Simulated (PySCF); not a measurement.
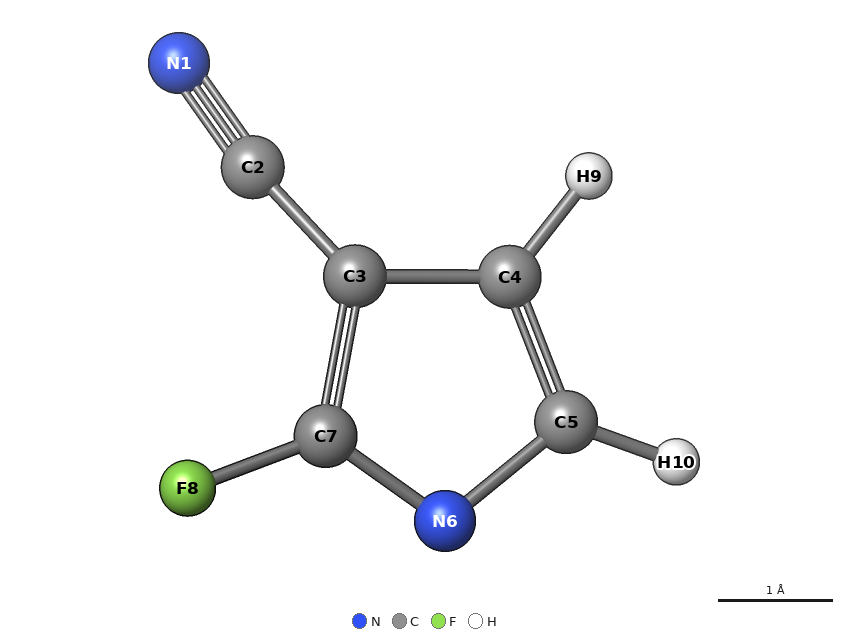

Orthographic view with a scale bar. Charge −1, singlet. Geometry: a frame of a GFN2-xTB molecular-dynamics simulation, not a minimum.

Write Cartesian coordinates in Å in the frame of the picture: x to the right, y up, z towards the viewer, origin at the mean of the atomic positions.

```xyz
10
C5H2FN2
N   -2.02   2.34  -0.50
C   -1.37   1.42  -0.23
C   -0.47   0.46   0.12
C    0.89   0.46  -0.15
C    1.38  -0.82  -0.02
N    0.32  -1.69   0.31
C   -0.73  -0.94   0.42
F   -1.94  -1.40   0.73
H    1.58   1.34  -0.38
H    2.35  -1.17  -0.29
```

The PBE0/pcSseg-1 NMR shielding run behind this (10 atoms in its input) needed 44 s of wall time on one thread (processor not recorded).
